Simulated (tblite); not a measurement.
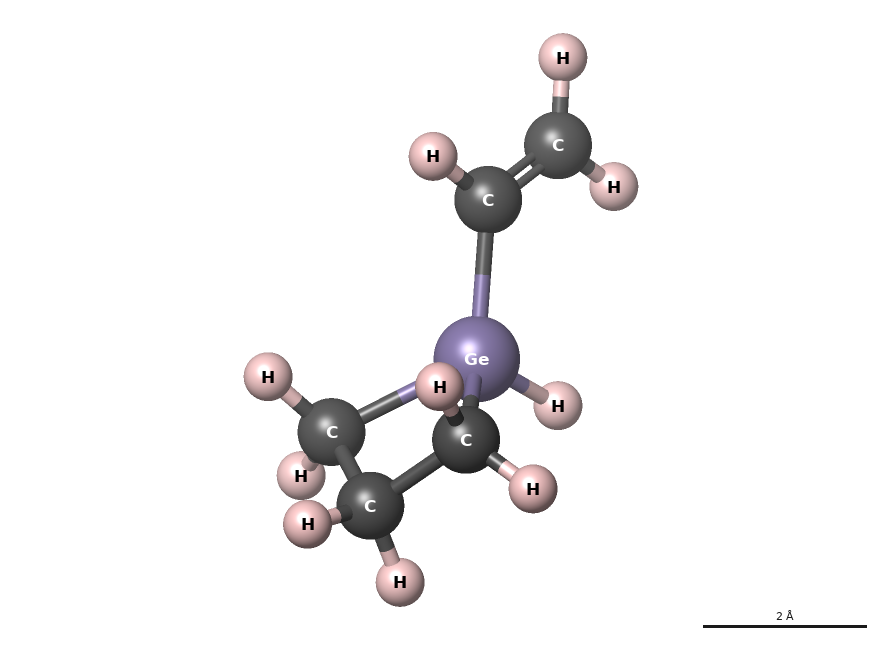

The picture shows a molecular structure as a ball-and-stick model. Multiple sticks mark multiple bonds (one Kekulé form).

The computed structure is the end point of a GFN2-xTB optimisation. A GFN2-xTB frequency run at this geometry shows a minimum.

Description:

The molecule is C₅H₁₀Ge. As SMILES it reads `C=[CH][GeH]1[CH2]C[CH2]1`. Among its groups: alkene. Coordination, clear cases only: 2 C trigonal planar; 1 C tetrahedral.

The GFN2-xTB harmonic vibrations run behind this (16 atoms in its input) took 0.46 s on one thread of Arm Neoverse V1, with a peak memory of 0.18 GiB. The host was shared with other jobs.
